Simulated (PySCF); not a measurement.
Consider C$_{3}$H$_{13}$OPSi$_{3}$.

Input

```
{"job": {"kind": "nmr", "xc": "PBE0", "basis": "pcSseg-1"}, "charge": 0, "multiplicity": 1}
O     -1.531763     2.349076    -0.878183
C     -2.345715     1.507432    -0.592361
Si    -1.927430    -0.093566     0.378285
C     -0.040952    -0.282775     0.405249
C      0.592029    -0.384748    -0.991727
Si     0.262075    -2.006286    -1.928716
Si     0.813268     1.149999     1.358027
P      2.956400     0.499807     1.554267
H     -3.403400     1.659558    -0.901527
H     -2.640158    -1.186478    -0.290578
H     -2.480058     0.089176     1.724543
H      0.185119    -1.207813     0.949749
H      1.679297    -0.284438    -0.888919
H      0.269606     0.467430    -1.593395
H      1.145305    -2.067388    -3.093890
H     -1.132998    -2.072806    -2.373563
H      0.534424    -3.138267    -1.038258
H      0.819750     2.404894     0.611559
H      0.159726     1.349948     2.662453
H      3.329801     1.572555     2.341113
H      2.746754    -0.308367     2.657956
```

Run with:

```sh
OMP_NUM_THREADS=1 python probes_run.py task.json out
```

Geometry: GFN2-xTB.

These are results of PySCF 2.14.0, PBE0/pcSseg-1, SCF density, gas phase, non-relativistic, not measurements.

Q: What can the converged electron density and electron localisation function tell about the bonding?

A: C–O (1.21 Å): ρ is about 3.3 e/Å³ halfway; the ELF peaks at about 0.85 between the atoms; a short, multiple covalent bond.
C–Si (1.90 Å): the density is about 0.91 e/Å³ at the midpoint; the ELF peaks at about 0.95 between the atoms, as expected for localised, covalent bonding.
C–H (1.10 Å): the density is about 1.9 e/Å³ at the midpoint; the ELF climbs to about 1 towards the hydrogen, as it does in any bond to H (an ordinary covalent bond to hydrogen).

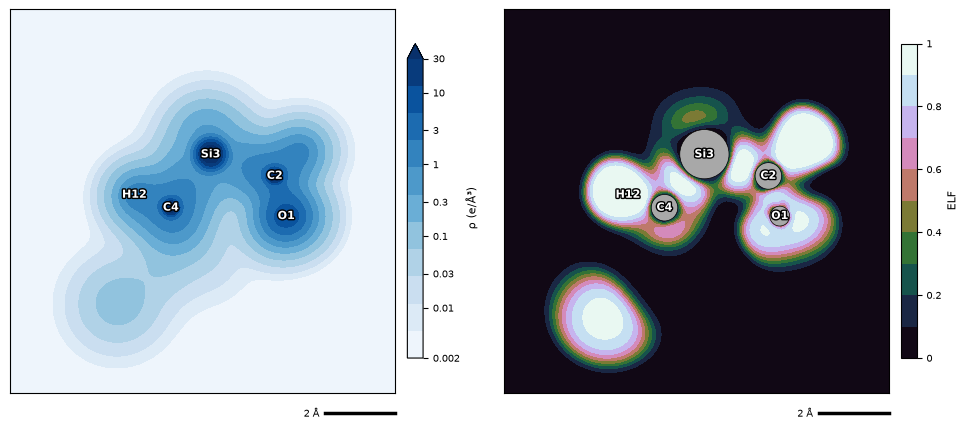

Computed electron density and electron localisation function on the plane of atoms Si3, C4 and H12, in this order. Grey discs cover the atomic cores in the ELF map. 

Cost: the PBE0/pcSseg-1 NMR shielding run behind this (21 atoms in its input) took 3 min (wall time) on one thread of Intel Xeon at 2.5 GHz, with a peak memory of 1.1 GiB. The host was shared with other jobs.
